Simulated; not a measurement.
**TiW3: a trial structure relaxed**

The task: take a trial cell of TiW3 to zero force and stress.

Method: DFT PBE, scalar-relativistic, plane waves, PAW.

### 1 The system as given

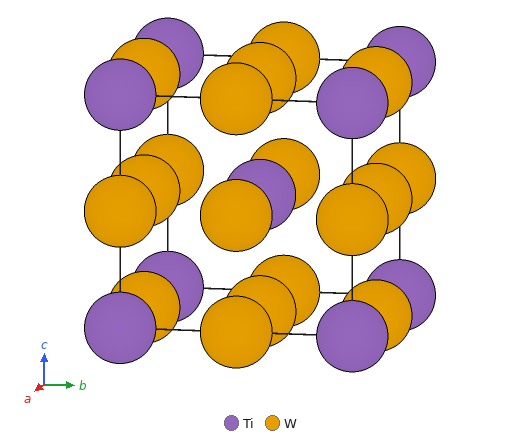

The starting structure, seen slightly off an axis (titanium purple, tungsten amber). Atoms on the faces are drawn again on the opposite ones. The cell drawn here is the conventional one.

As a file:

```xyz
4
Lattice="-2.7180 2.7180 2.7180 2.7180 -2.7180 2.7180 2.7180 2.7180 -2.7180" Properties=species:S:1:pos:R:3 pbc="T T T"
Ti    0.0000    0.0000    0.0000
W     2.7180    0.0000    0.0000
W     0.0000    2.7180    0.0000
W     0.0000    0.0000    2.7180
```

A structure generator made this guess: random cell by space group and Wyckoff sites (Im-3m, No. 229). The dimensions are guesses.

### 2 A first look at the guess

File input.yaml:

```yaml
crystal:
  lattice:
    - [-2.7179982, 2.7179982, 2.7179982]
    - [2.7179982, -2.7179982, 2.7179982]
    - [2.7179982, 2.7179982, -2.7179982]
  atoms:
    - { symbol: Ti, position: [0.0, 0.0, 0.0] }
    - { symbol: W, position: [0.0, 0.5, 0.5] }
    - { symbol: W, position: [0.5, 0.0, 0.5] }
    - { symbol: W, position: [0.5, 0.5, 0.0] }
basis:
  ecutwfc: 420
kpoints:
  mp_grid: { grid: [4, 4, 4] }
hamiltonian:
  xc: pbe
scf:
  occupations: { method: gaussian, width: 0.1 }
  lower_state_search: "off"
output:
  forces: true
  stress: true
  eigenvalues: true
```

Run with:

```sh
> dft run input.yaml --threads 1 --pin off --max-ram 2560MiB --backend cpu --events-out ev --progress --plain --runs-dir out
```

Log, shortened:

```text
Warning: RAYON_NUM_THREADS=1 ignored (pool sized by the plan → 1); use --threads N
[...]
Pseudopotentials: kind: paw
Pseudopotential: Ti, paw, valence charge 12, recommended cutoff 420 eV (normal), Ti.paw
Pseudopotential: W, paw, valence charge 14, recommended cutoff 420 eV (normal), W.paw
Functional definition: PBE
[...]
Crystal: 4 atoms, lattice volume = 80.317 Å³
Basis set: ecut = 420 eV, 1553 PW (Γ), exchange–correlation on 64×64×64 points (8 copies of the dense FFT grid, shifted against one another)
Bands: 33, of which v1, the nominal top of the filled ones, is band 27 counted from 1 (26 counted from 0)
Symmetry: 48 space group operations
Space group: Im-3m (ITA 229), of the structure as read, at distance tolerance 4.3e-5 Å
k-points: 8 of 64
[...]
SCF iter   1: F=—  HF=-33649.058471 eV  |F-HF|=—  |Δ(HF+E_count)|=         —  Δρ=9.50e-3  dr2=8.39e-2  ethr=1.77e-3  ⟨swp⟩=4.4  Hψ=1017  notcnv=0
[...]
SCF iter   6: F=-33649.038382 eV  HF=-33649.038382 eV  |F-HF|=2.72e-9  |Δ(HF+E_count)|=   1.19e-7  Δρ=3.75e-6  dr2=5.91e-9  ethr=1.85e-10  ⟨swp⟩=7.8  Hψ=1038  notcnv=0
[...]
SCF converged after 6 iterations
Free energy (F): -33649.038382 eV
[...]
E sigma→0 (E₀):  -33649.032199 eV
Entropy (-TS):   -0.012366 eV (-3.092 meV/atom)
Fermi energy:    15.386370 eV
[...]
--- Forces (eV/Å), atoms counted from 1 ---
  atom   1  Ti    -0.00000000     0.00000000     0.00000000
  atom   2  W     -0.00000000    -0.00000000    -0.00000000
  atom   3  W      0.00000000    -0.00000000    -0.00000000
  atom   4  W      0.00000000    -0.00000000     0.00000000
[...]
--- Stress (GPa, compression-positive) ---
      -14.194932      -0.000000       0.000000
        0.000000     -14.194932       0.000000
        0.000000       0.000000     -14.194932
  P = ⅓ Tr σ = -14.1949 GPa (-141.949 kbar)
--- Band table (eV; the first three rows and the last of 8) ---
[...]
```

It took 1.5 s on 1 thread of Arm Neoverse V1, shared host; peak memory 0.32 GiB.

The probe gives pressure -14.2 GPa, largest force 0.00 eV/Å, gap on this mesh none (metal). A guess like this is first relaxed loosely on the coarse mesh.

### 3 A loose first relaxation

Edit input.yaml of step 2 so:

```diff
@@ -23 +23,6 @@
   eigenvalues: true
+relax:
+  adjacent_minimum: "off"
+  f_tol: 0.04
+  max_steps: 70
+  cell: { stress_tol: 0.4 }
```

Run with:

```sh
> dft run input.yaml --threads 1 --pin off --max-ram 2560MiB --backend cpu --events-out ev --progress --plain --runs-dir out
```

Log:

```text
Warning: RAYON_NUM_THREADS=1 ignored (pool sized by the plan → 1); use --threads N
Engine: dft, aarch64-unknown-linux-gnu
[... 4 set-up lines as earlier in the session ...]
  parameter kappa = 0.804
  parameter beta = 0.06672455060314922
  exchange = pbe_x(kappa = kappa, mu = beta*pi^2/3)
  correlation = pbe_c(beta = beta)
Crystal: 4 atoms, lattice volume = 80.317 Å³
Basis set: ecut = 420 eV, 1553 PW (Γ), exchange–correlation on 64×64×64 points (8 copies of the dense FFT grid, shifted against one another)
Bands: 33, of which v1, the nominal top of the filled ones, is band 27 counted from 1 (26 counted from 0)
[... 2 set-up lines as earlier in the session ...]
k-points: 8 of 64
Non-local potential: Ti, projectors of the file, l = 0: 3, l = 1: 2, l = 2: 3, l = 3: 1
Non-local potential: W, projectors of the file, l = 0: 3, l = 1: 2, l = 2: 2, l = 3: 1
PAW form: soft (Blöchl's): semilocal exchange-correlation on the pseudo side does not see the compensation charge
PAW one-centre angular grid: Ti, 590 points (default); XC on 64 Gauss nodes
PAW one-centre angular grid: W, 590 points (default); XC on 64 Gauss nodes
Initial density: superposition of atomic densities (neutral atoms: chi_scale 0, normalization atom), corrected by the library's trained network
Initial wavefunctions: pseudopotential atomic-orbital guess
Functional: x = pbe(κ = 0.804, μ = 0.2195149727645171), c = pbe(β = 0.06672455060314922)
SCF iter   1: F=—  HF=-33649.058471 eV  |F-HF|=—  |Δ(HF+E_count)|=         —  Δρ=9.50e-3  dr2=8.39e-2  ethr=1.77e-3  ⟨swp⟩=4.4  Hψ=1017  notcnv=0
preconditioner: auto → Kerker (q_TF=auto, 2.554 Å⁻¹)  [metal: Δε(μ)=0.106 eV  Ē_g=3.642 eV  σ=0.100 eV  W_gap=0.45  n_scr=18 (ndim 8)  ℏωp=19.4 eV  f_vac=0.000  D(μ)=2.58/eV (n_scr^D=18)]
SCF iter   2: F=—  HF=-33649.043636 eV  |F-HF|=—  |Δ(HF+E_count)|=   1.48e-2  Δρ=5.08e-3  dr2=2.13e-2  ethr=1.55e-4  ⟨swp⟩=1.0  Hψ=328  notcnv=0
SCF iter   3: F=—  HF=-33649.038340 eV  |F-HF|=—  |Δ(HF+E_count)|=   5.30e-3  Δρ=7.49e-4  dr2=2.69e-4  ethr=3.94e-5  ⟨swp⟩=2.1  Hψ=343  notcnv=0
SCF iter   4: F=—  HF=-33649.038357 eV  |F-HF|=—  |Δ(HF+E_count)|=   1.72e-5  Δρ=1.79e-4  dr2=1.63e-5  ethr=4.98e-7  ⟨swp⟩=2.2  Hψ=392  notcnv=0
SCF iter   5: F=—  HF=-33649.038382 eV  |F-HF|=—  |Δ(HF+E_count)|=   2.46e-5  Δρ=2.90e-5  dr2=5.99e-7  ethr=3.02e-8  ⟨swp⟩=2.4  Hψ=368  notcnv=0
SCF iter   6: F=-33649.038382 eV  HF=-33649.038382 eV  |F-HF|=2.72e-9  |Δ(HF+E_count)|=   1.19e-7  Δρ=3.75e-6  dr2=5.91e-9  ethr=1.85e-10  ⟨swp⟩=7.8  Hψ=1038  notcnv=0
SCF 1 converged in 6 iterations: F = -33649.038382 eV  dr2 = 5.91e-9
relax step   1: F+E_penalty+E_count = -33649.03838210 eV  Δ(F+E_penalty+E_count) = +0.000e0 eV  max|allowed force component| = 1.757e-29 eV/Å  Δτ_max = 0.0000 Å  P = -14.195 GPa  Ω = 80.317 Å³  (6 SCF iters, dr2 threshold 1.00e-7 eV, accepted)
Crystal: 4 atoms, lattice volume = 69.134 Å³
Basis set: ecut = 420 eV, 1409 PW (Γ), exchange–correlation on 64×64×64 points (8 copies of the dense FFT grid, shifted against one another)
Initial density: handed on by an earlier stage of this run
Initial wavefunctions: those handed on with the density
iter 1 solved again at ethr=6.19e-4 eV; its pass at ethr=3.10e-3 eV (dr2=3.34e-1 eV) is discarded
SCF iter   1: F=—  HF=-33649.284336 eV  |F-HF|=—  |Δ(HF+E_count)|=         —  Δρ=1.64e-2  dr2=3.36e-1  ethr=6.19e-4  ⟨swp⟩=1.0  Hψ=1463  notcnv=0
preconditioner: auto → Resta (q_TF=auto, 2.618 Å⁻¹)  ε∞=26.4  [insulator: Δε(μ)=0.373 eV  Ē_g=4.157 eV  σ=0.100 eV  W_gap=0.70  n_scr=18 (ndim 8)  ℏωp=20.9 eV  f_vac=0.000  D(μ)=3.21/eV (n_scr^D=18)  ε∞_Penn≈26.4]
SCF iter   2: F=—  HF=-33649.258229 eV  |F-HF|=—  |Δ(HF+E_count)|=   2.61e-2  Δρ=7.31e-3  dr2=6.86e-2  ethr=6.19e-4  ⟨swp⟩=2.4  Hψ=350  notcnv=0
SCF iter   3: F=—  HF=-33649.250679 eV  |F-HF|=—  |Δ(HF+E_count)|=   7.55e-3  Δρ=1.24e-3  dr2=1.53e-3  ethr=1.27e-4  ⟨swp⟩=2.1  Hψ=333  notcnv=0
SCF iter   4: F=—  HF=-33649.250493 eV  |F-HF|=—  |Δ(HF+E_count)|=   1.86e-4  Δρ=3.10e-4  dr2=6.82e-5  ethr=2.83e-6  ⟨swp⟩=2.0  Hψ=316  notcnv=0
SCF iter   5: F=—  HF=-33649.250503 eV  |F-HF|=—  |Δ(HF+E_count)|=   9.42e-6  Δρ=4.82e-5  dr2=1.60e-6  ethr=1.26e-7  ⟨swp⟩=2.0  Hψ=309  notcnv=0
SCF iter   6: F=-33649.250503 eV  HF=-33649.250503 eV  |F-HF|=8.82e-9  |Δ(HF+E_count)|=   1.15e-7  Δρ=8.90e-6  dr2=3.54e-8  ethr=7.41e-10  ⟨swp⟩=6.5  Hψ=1031  notcnv=0
SCF 2 converged in 6 iterations: F = -33649.250503 eV  dr2 = 3.54e-8
relax step   2: F+E_penalty+E_count = -33649.25050271 eV  Δ(F+E_penalty+E_count) = -2.121e-1 eV  max|allowed force component| = 8.322e-29 eV/Å  Δτ_max = 0.0000 Å  P = +11.543 GPa  Ω = 69.134 Å³  energy of the carried Pulay correction = +2.821e-3 eV  (6 SCF iters, dr2 threshold 4.00e-7 eV, accepted)
Crystal: 4 atoms, lattice volume = 73.738 Å³
Basis set: ecut = 420 eV, 1433 PW (Γ), exchange–correlation on 64×64×64 points (8 copies of the dense FFT grid, shifted against one another)
iter 1 solved again at ethr=1.37e-4 eV; its pass at ethr=3.10e-3 eV (dr2=7.41e-2 eV) is discarded
SCF iter   1: F=—  HF=-33649.390744 eV  |F-HF|=—  |Δ(HF+E_count)|=         —  Δρ=7.35e-3  dr2=7.40e-2  ethr=1.37e-4  ⟨swp⟩=1.0  Hψ=1485  notcnv=0
preconditioner: auto → Resta (q_TF=auto, 2.590 Å⁻¹)  ε∞=27.0  [insulator: Δε(μ)=0.388 eV  Ē_g=3.976 eV  σ=0.100 eV  W_gap=0.56  n_scr=18 (ndim 8)  ℏωp=20.3 eV  f_vac=0.000  D(μ)=2.87/eV (n_scr^D=18)  ε∞_Penn≈27.0]
SCF iter   2: F=—  HF=-33649.384126 eV  |F-HF|=—  |Δ(HF+E_count)|=   6.62e-3  Δρ=2.76e-3  dr2=1.02e-2  ethr=1.37e-4  ⟨swp⟩=2.2  Hψ=349  notcnv=0
SCF iter   3: F=—  HF=-33649.383018 eV  |F-HF|=—  |Δ(HF+E_count)|=   1.11e-3  Δρ=6.71e-4  dr2=2.96e-4  ethr=1.89e-5  ⟨swp⟩=2.0  Hψ=300  notcnv=0
SCF iter   4: F=—  HF=-33649.382978 eV  |F-HF|=—  |Δ(HF+E_count)|=   4.07e-5  Δρ=1.29e-4  dr2=1.16e-5  ethr=5.47e-7  ⟨swp⟩=2.1  Hψ=333  notcnv=0
SCF iter   5: F=—  HF=-33649.382976 eV  |F-HF|=—  |Δ(HF+E_count)|=   1.33e-6  Δρ=2.85e-5  dr2=5.54e-7  ethr=2.16e-8  ⟨swp⟩=2.1  Hψ=380  notcnv=0
SCF iter   6: F=-33649.382976 eV  HF=-33649.382976 eV  |F-HF|=8.29e-10  |Δ(HF+E_count)|=   8.31e-8  Δρ=5.81e-6  dr2=2.03e-8  ethr=7.41e-10  ⟨swp⟩=6.0  Hψ=992  notcnv=0
SCF 3 converged in 6 iterations: F = -33649.382976 eV  dr2 = 2.03e-8
relax step   3: F+E_penalty+E_count = -33649.38297631 eV  Δ(F+E_penalty+E_count) = -1.325e-1 eV  max|allowed force component| = 2.322e-29 eV/Å  Δτ_max = 0.0000 Å  P = -1.534 GPa  Ω = 73.738 Å³  energy of the carried Pulay correction = +1.610e-3 eV  (6 SCF iters, dr2 threshold 4.00e-7 eV, accepted)
Crystal: 4 atoms, lattice volume = 73.136 Å³
iter 1 solved again at ethr=2.29e-6 eV; its pass at ethr=3.10e-3 eV (dr2=1.24e-3 eV) is discarded
SCF iter   1: F=—  HF=-33649.386251 eV  |F-HF|=—  |Δ(HF+E_count)|=         —  Δρ=9.22e-4  dr2=1.16e-3  ethr=2.29e-6  ⟨swp⟩=2.0  Hψ=1222  notcnv=0
preconditioner: auto → Resta (q_TF=auto, 2.594 Å⁻¹)  ε∞=27.2  [insulator: Δε(μ)=0.386 eV  Ē_g=3.979 eV  σ=0.100 eV  W_gap=0.58  n_scr=18 (ndim 8)  ℏωp=20.4 eV  f_vac=0.000  D(μ)=2.94/eV (n_scr^D=18)  ε∞_Penn≈27.2]
SCF iter   2: F=—  HF=-33649.386156 eV  |F-HF|=—  |Δ(HF+E_count)|=   9.46e-5  Δρ=3.69e-4  dr2=1.86e-4  ethr=2.15e-6  ⟨swp⟩=1.9  Hψ=286  notcnv=0
SCF iter   3: F=—  HF=-33649.386137 eV  |F-HF|=—  |Δ(HF+E_count)|=   1.91e-5  Δρ=7.89e-5  dr2=5.83e-6  ethr=3.44e-7  ⟨swp⟩=2.0  Hψ=289  notcnv=0
iter 4 did not close the SCF: its close was put off for the readings that it lacked (scf_convergence_deferred on its scf_iter line)
SCF iter   4: F=-33649.386136 eV  HF=-33649.386136 eV  |F-HF|=1.67e-7  |Δ(HF+E_count)|=   8.65e-7  Δρ=2.12e-5  dr2=3.25e-7  ethr=1.08e-8  ⟨swp⟩=2.0  Hψ=296  notcnv=0
iter 5 did not close the SCF: its close was put off for the readings that it lacked (scf_convergence_deferred on its scf_iter line)
SCF iter   5: F=-33649.386136 eV  HF=-33649.386136 eV  |F-HF|=3.55e-9  |Δ(HF+E_count)|=   3.87e-8  Δρ=3.84e-6  dr2=1.19e-8  ethr=6.01e-10  ⟨swp⟩=2.1  Hψ=350  notcnv=0
SCF iter   6: F=-33649.386136 eV  HF=-33649.386136 eV  |F-HF|=5.09e-11  |Δ(HF+E_count)|=  3.20e-10  Δρ=6.93e-7  dr2=2.24e-10  ethr=2.21e-11  ⟨swp⟩=1.9  Hψ=724  notcnv=0
SCF 4 converged in 6 iterations: F = -33649.386136 eV  dr2 = 2.24e-10
relax step   4: F+E_penalty+E_count = -33649.38613636 eV  Δ(F+E_penalty+E_count) = -3.160e-3 eV  max|allowed force component| = 8.778e-29 eV/Å  Δτ_max = 0.0000 Å  P = -0.054 GPa  Ω = 73.136 Å³  energy of the carried Pulay correction = +1.764e-3 eV  (6 SCF iters, dr2 threshold 4.00e-7 eV, accepted)
Initial wavefunctions: pseudopotential atomic-orbital guess (no wavefunctions were taken with the density)
iter 1 solved again at ethr=1.08e-8 eV; its pass at ethr=3.10e-3 eV (dr2=5.84e-6 eV) is discarded
SCF iter   1: F=—  HF=-33649.384221 eV  |F-HF|=—  |Δ(HF+E_count)|=         —  Δρ=2.04e-4  dr2=4.20e-6  ethr=1.08e-8  ⟨swp⟩=3.5  Hψ=1819  notcnv=0
preconditioner: auto → Resta (q_TF=auto, 2.594 Å⁻¹)  ε∞=27.1  [insulator: Δε(μ)=0.389 eV  Ē_g=3.983 eV  σ=0.100 eV  W_gap=0.58  n_scr=18 (ndim 8)  ℏωp=20.4 eV  f_vac=0.000  D(μ)=2.94/eV (n_scr^D=18)  ε∞_Penn≈27.1]
SCF iter   2: F=—  HF=-33649.384217 eV  |F-HF|=—  |Δ(HF+E_count)|=   3.71e-6  Δρ=1.09e-4  dr2=1.20e-6  ethr=7.78e-9  ⟨swp⟩=1.0  Hψ=264  notcnv=0
SCF iter   3: F=—  HF=-33649.384218 eV  |F-HF|=—  |Δ(HF+E_count)|=   4.77e-7  Δρ=6.41e-6  dr2=9.66e-9  ethr=2.23e-9  ⟨swp⟩=2.9  Hψ=497  notcnv=0
iter 4 did not close the SCF: its close was put off for the readings that it lacked (scf_convergence_deferred on its scf_iter line)
SCF iter   4: F=-33649.384218 eV  HF=-33649.384218 eV  |F-HF|=1.24e-10  |Δ(HF+E_count)|=   3.25e-9  Δρ=1.66e-6  dr2=1.08e-9  ethr=1.79e-11  ⟨swp⟩=2.0  Hψ=368  notcnv=0
iter 5 did not close the SCF: its close was put off for the readings that it lacked (scf_convergence_deferred on its scf_iter line)
SCF iter   5: F=-33649.384218 eV  HF=-33649.384218 eV  |F-HF|=2.91e-11  |Δ(HF+E_count)|=  1.46e-10  Δρ=2.07e-7  dr2=3.44e-11  ethr=2.00e-12  ⟨swp⟩=2.0  Hψ=341  notcnv=0
SCF iter   6: F=-33649.384218 eV  HF=-33649.384218 eV  |F-HF|=7.28e-12  |Δ(HF+E_count)|=  7.28e-12  Δρ=5.46e-8  dr2=2.11e-12  ethr=1.00e-12  ⟨swp⟩=2.0  Hψ=641  notcnv=0
SCF 5 converged in 6 iterations: F = -33649.384218 eV  dr2 = 2.11e-12
relax step   5: F+E_penalty+E_count = -33649.38421755 eV  Δ(F+E_penalty+E_count) = +1.919e-3 eV  max|allowed force component| = 9.166e-29 eV/Å  Δτ_max = 0.0000 Å  P = -0.048 GPa  Ω = 73.136 Å³  stress off target by 4.80e-2 GPa  SCF on the basis re-selected at this cell (its energy is not comparable with the rows above)  (6 SCF iters)
basis re-selected at this cell: Δ(F+E_penalty+E_count) = +1.919e-3 eV, ΔP = +0.006 GPa vs the last step (what re-selecting the basis moved, of the pressure what is left beyond the Pulay correction that the steps carried, after the strain that the cell walked since its last selection, with what the two solves' SCF thresholds leave and, on support functions, any second-order correction that the steps lacked; it is no measure of the basis error at this ecutwfc). This SCF's stress stands 4.80e-2 GPa from its target on what of the cell is left free (relax.cell.stress_tol is 4.00e-1 GPa) and its largest allowed force component is 9.17e-29 eV/Å (relax.f_tol is 4.00e-2 eV/Å): within both
SCF converged after 6 iterations
Free energy (F): -33649.384218 eV
Harris-Foulkes:  -33649.384218 eV  (|F-HF|=7.28e-12)
Internal energy: -33649.369518 eV  (E = F + TS)
E sigma→0 (E₀):  -33649.376868 eV
Entropy (-TS):   -0.014700 eV (-3.675 meV/atom)
Fermi energy:    17.318170 eV
--- Per-component energies (eV) ---
  E_band       = -560.244794
  E_kinetic    = 1616.728237
  E_local      = -3162.464715  (includes V_loc(G=0)·N_el)
  E_nonlocal   = 17.826119
  E_hartree    = 1173.658586
  E_xc         = -893.454779
  E_vxc        = -832.177895  (∫ρ·V_xc dr)
  E_paw        = -26736.713241  (= ΣΔE_a)
  E_vpaw       = -547.473662  (= ΣTr[D̂ρ^β])
  E_aug_tail   = -0.000041  (compensation charges beyond the density's cutoff)
  E_ewald      = -5664.949685
  E_smearing   = -0.014700  (= −TS)
  E_closure    = 0.000000  (closes the sum)
  Σ components = -33649.384218   (vs F -33649.384218, Δ=0.00e0)
--- Forces (eV/Å), atoms counted from 1 ---
  atom   1  Ti    -0.00000000     0.00000000    -0.00000000
  atom   2  W      0.00000000    -0.00000000    -0.00000000
  atom   3  W      0.00000000    -0.00000000     0.00000000
  atom   4  W      0.00000000    -0.00000000    -0.00000000
  max |Σ_I F_I| component: 2.40e-28 eV/Å
--- Stress (GPa, compression-positive) ---
       -0.048021      -0.000000       0.000000
       -0.000000      -0.048021      -0.000000
        0.000000       0.000000      -0.048021
  P = ⅓ Tr σ = -0.0480 GPa (-0.480 kbar)
--- Band table (eV; the first three rows and the last of 8) ---
  k-point 0: bands = ["-56.5111", "-56.3672", "-56.3672", "-39.3473", "-21.2810", "-21.2810", "-21.2810", "-20.7900", "-20.7900", "-20.7900", "-20.0603", "-20.0603", "-20.0603", "-15.6061", "-15.6061", "-15.6061", "9.4839", "12.5079", "12.5079", "12.5079", "13.5937", "13.5937", "15.1531", "15.5316", "15.5316", "19.2146", "19.2146", "19.2146", "19.3759", "19.3759", "19.3759", "21.8044", "21.8044"]
  k-point 1: bands = ["-56.4926", "-56.3856", "-56.3676", "-39.3482", "-21.2833", "-21.1194", "-21.1112", "-20.7877", "-20.7794", "-20.7652", "-20.2530", "-20.2437", "-20.0628", "-15.6416", "-15.6403", "-15.6075", "10.4070", "13.0114", "13.1619", "13.1994", "13.9272", "14.3988", "15.0681", "15.8997", "15.9247", "17.6459", "17.7502", "18.0255", "18.3060", "19.4695", "19.6136", "19.6836", "20.1254"]
  k-point 2: bands = ["-56.4625", "-56.4155", "-56.3680", "-39.3491", "-21.2856", "-20.8114", "-20.7855", "-20.7791", "-20.6998", "-20.6962", "-20.6609", "-20.6331", "-20.0654", "-15.6771", "-15.6748", "-15.6089", "12.0955", "13.0117", "13.8024", "14.5593", "14.5715", "15.4623", "15.6045", "16.0643", "16.3410", "16.4010", "16.5778", "16.8093", "17.6961", "18.1474", "18.2685", "18.7035", "19.2483"]
  k-point 7: bands = ["-56.4616", "-56.4616", "-56.3221", "-39.3471", "-21.3193", "-21.3193", "-21.3193", "-20.7559", "-20.7559", "-20.7559", "-20.0634", "-20.0634", "-20.0634", "-15.6072", "-15.6072", "-15.6072", "12.7059", "12.7059", "13.6299", "14.1192", "14.1192", "14.1192", "14.1697", "15.2185", "15.2185", "16.7890", "16.7890", "16.7890", "18.4517", "18.4517", "18.4517", "18.8225", "18.8225"]
--- Relaxed structure (4 steps of the walk, 4 accepted, 1 SCFs on fresh bases) ---
  F+E_penalty+E_count = -33649.38421755 eV   max|allowed force component| = 9.166e-29 eV/Å   (the final SCF, on the basis selected at the relaxed cell)
  cell:  # Å, volume = 73.1356 Å³
    - [-2.6344481114951495, 2.6344481114951495, 2.6344481114951495]
    - [2.6344481114951495, -2.6344481114951495, 2.6344481114951495]
    - [2.6344481114951495, 2.6344481114951495, -2.6344481114951495]
  atoms:
    - { symbol: Ti, position: [-1.1532942156923848e-36, 5.259021622894858e-36, 3.73667325820556e-36] }
    - { symbol: W, position: [2.4381952686645967e-35, 0.49999999999999994, 0.49999999999999994] }
    - { symbol: W, position: [0.49999999999999994, 1.1172836237895515e-34, 0.49999999999999994] }
    - { symbol: W, position: [0.49999999999999994, 0.49999999999999994, -2.465175798658492e-34] }
```

It took 7.8 s on 1 thread of Arm Neoverse V1, shared host; peak memory 0.34 GiB.

Relaxation path:

| step | energy from step 1 (eV/cell) | largest force component (eV/Å) | pressure (GPa) | volume (Å³) |
| --- | --- | --- | --- | --- |
| 1 | 0.0000 | 0.0000 | -14.19 | 80.32 |
| 2 | -0.2121 | 0.0000 | 11.54 | 69.13 |
| 3 | -0.3446 | 0.0000 | -1.53 | 73.74 |
| 4 | -0.3478 | 0.0000 | -0.05 | 73.14 |
| 5 | -0.3458 | 0.0000 | -0.05 | 73.14 |

Step 1 is the start. Step 5 repeats the geometry before it on a plane-wave basis chosen anew for that cell, so its energy need not be comparable with the rows above.

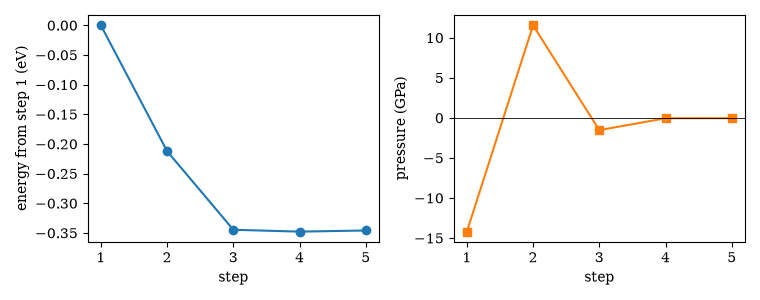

Energy and pressure along the relaxation.

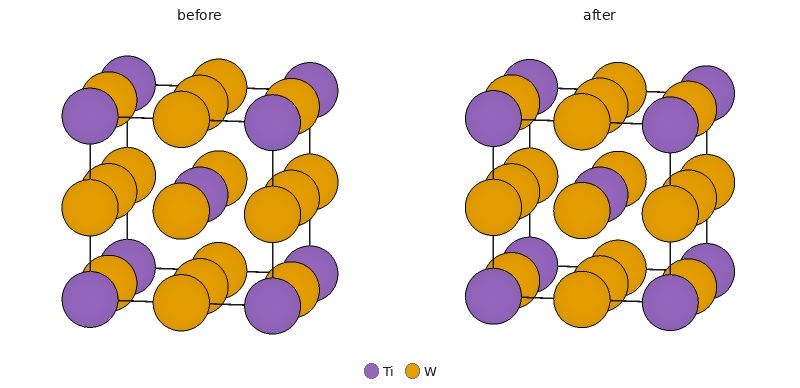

The structure before (left) and after (right) the relaxation, drawn at the same scale.

Lengths and angles in the start's conventional setting:

|  | before | after | change |
| --- | --- | --- | --- |
| a (Å) | 5.436 | 5.269 | -3.1 % |
| b (Å) | 5.436 | 5.269 | -3.1 % |
| c (Å) | 5.436 | 5.269 | -3.1 % |
| volume (Å³/atom) | 20.08 | 18.28 | -8.9 % |
| shortest distance (Å) | 2.718 | 2.634 | -3.1 % |
| space group (0.01 Å) | Im-3m | Im-3m | same |

Forces and stress were held to the start's 48 operations: a distortion of lower symmetry was not tested.

[end of part 1 of 2]
